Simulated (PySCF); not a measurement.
**C$_{6}$H$_{7}$N$_{2}$ (doublet): density, localisation and related maps**

```json
{"atom": "C", "x (Å)": "-1.8510", "y (Å)": "1.7225", "z (Å)": "-0.5844"}
{"atom": "C", "x (Å)": "-1.4085", "y (Å)": "0.5240", "z (Å)": "-0.5777"}
{"atom": "C", "x (Å)": "-0.5057", "y (Å)": "-0.0956", "z (Å)": "0.5810"}
{"atom": "N", "x (Å)": "-1.1761", "y (Å)": "-1.1801", "z (Å)": "1.2270"}
{"atom": "C", "x (Å)": "0.7387", "y (Å)": "-0.5175", "z (Å)": "-0.0937"}
{"atom": "C", "x (Å)": "1.8414", "y (Å)": "0.2385", "z (Å)": "-0.1753"}
{"atom": "C", "x (Å)": "2.9756", "y (Å)": "-0.1696", "z (Å)": "-0.8939"}
{"atom": "N", "x (Å)": "3.9054", "y (Å)": "-0.5011", "z (Å)": "-1.4808"}
{"atom": "H", "x (Å)": "-1.7825", "y (Å)": "2.6051", "z (Å)": "0.0070"}
{"atom": "H", "x (Å)": "-1.6323", "y (Å)": "-0.2100", "z (Å)": "-1.3376"}
{"atom": "H", "x (Å)": "-0.3208", "y (Å)": "0.6930", "z (Å)": "1.3140"}
{"atom": "H", "x (Å)": "-1.3767", "y (Å)": "-1.9431", "z (Å)": "0.5911"}
{"atom": "H", "x (Å)": "-2.0266", "y (Å)": "-0.8865", "z (Å)": "1.6894"}
{"atom": "H", "x (Å)": "0.7043", "y (Å)": "-1.4732", "z (Å)": "-0.6015"}
{"atom": "H", "x (Å)": "1.9104", "y (Å)": "1.2015", "z (Å)": "0.3135"}
```

Geometry: GFN2-xTB.

All numbers below come from UKS B3LYP, pcH-1 on C H N, non-relativistic, mean-field spin-orbit, GIAO (PySCF).

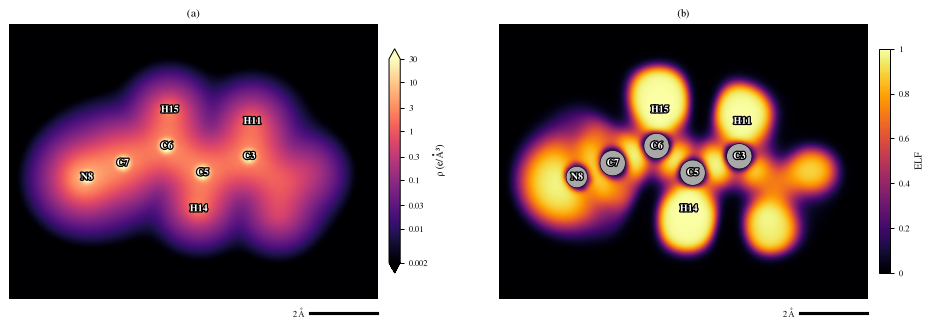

Figure 1. (a) electron density; (b) ELF on the plane of atoms C5, C6 and H15. Grey discs cover the atomic cores in the ELF map.

### Read the bonding off the picture.

Atoms in the plane: C, N and H.
C–N (1.15 Å): the density is about 3.6 e/Å³ at the midpoint; the ELF peaks at about 0.85 between the atoms: a multiple bond.
C–C (1.34 Å): the density is about 2.3 e/Å³ at the midpoint; the ELF peaks at about 0.95 between the atoms: a short, multiple covalent bond.
C–C (1.40 Å): ρ at the midpoint is about 2 e/Å³; the ELF peaks at about 0.95 between the atoms; a covalent bond.
C–C (1.48 Å): the density is about 1.8 e/Å³ at the midpoint; the ELF peaks at about 0.95 between the atoms (a covalent bond).
C–H (1.09 Å): ρ is about 2 e/Å³ halfway; the ELF climbs to about 1 towards the hydrogen, as it does in any bond to H: a covalent bond by its length.
The ELF also peaks beside N8, away from the bonds: non-bonding electrons, paired or unpaired.

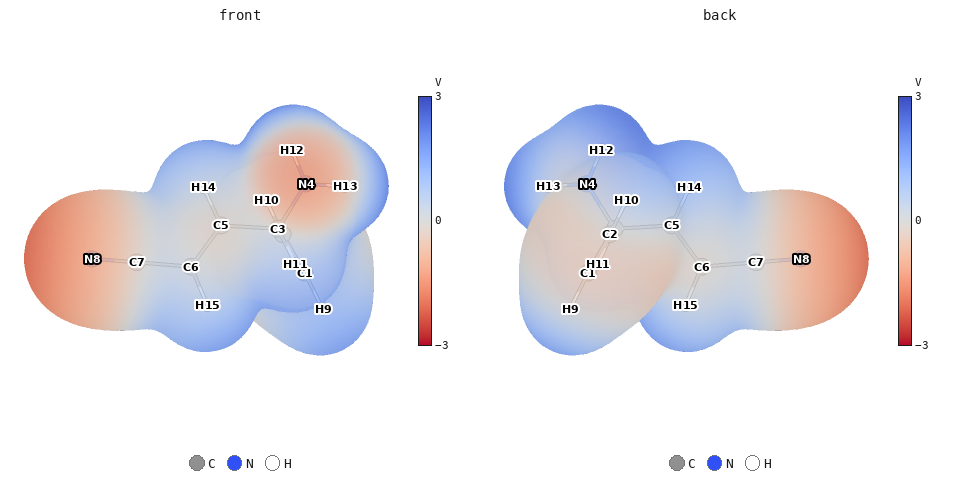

Figure 2. The molecular electrostatic potential painted on the density surface at 0.002 e/bohr³, seen from the front and from behind; the colour scale runs from red (negative) to blue (positive).

### Where is the surface potential most negative and most positive?

The most negative region (about −1.9 V) lies over N8, the most positive (about +2.1 V) over H12. N8 is a likely acceptor of a hydrogen bond.

Cost: the PySCF run behind this (15 atoms in its input) took 66 s of wall time on one thread of Arm Neoverse V2, with a peak memory of 0.97 GiB. The host was shared with other jobs.
